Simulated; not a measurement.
# Ga on the Mg site in MgS: how the atoms around it move

Ga on the Mg site in MgS, a crystal with space group F4̄3m: charge state +1, in a supercell of 54 atoms. The atoms were relaxed with r²SCAN.

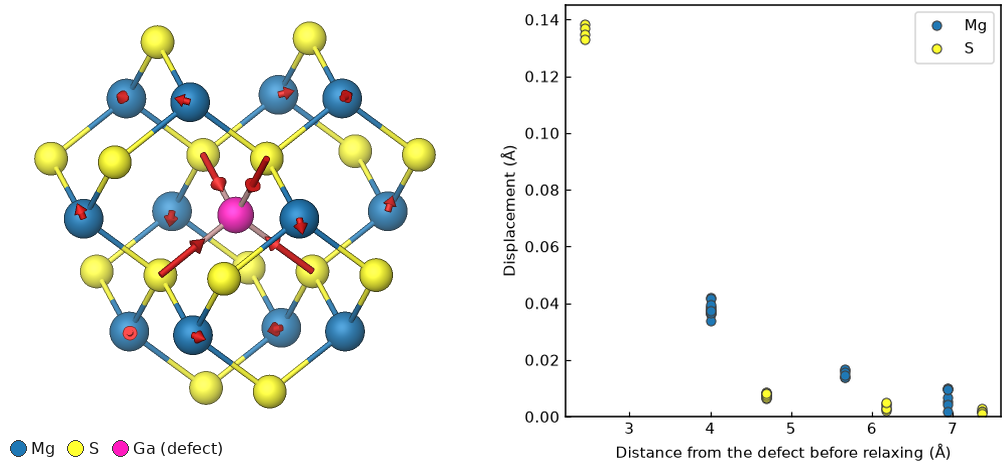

Left: the surroundings of the defect before relaxing, with arrows 11 times as long as the displacements. Right: how far each other atom moves.

The nearest neighbours of the Ga atom are four S. Their distance from it shrinks from 2.45 to 2.32 Å on average. The largest displacement of another atom is 0.14 Å; beyond 6.0 Å, half the shortest distance between a defect and its periodic image, no atom moves by more than 0.02 Å.

Measured cost: 2.1 min on 4 threads of Arm Neoverse V2, shared host (relaxation of atoms, r2SCAN, Mg26GaS27, 54 atoms, charge +1, k-mesh 1×1×1, cutoff 500 eV).
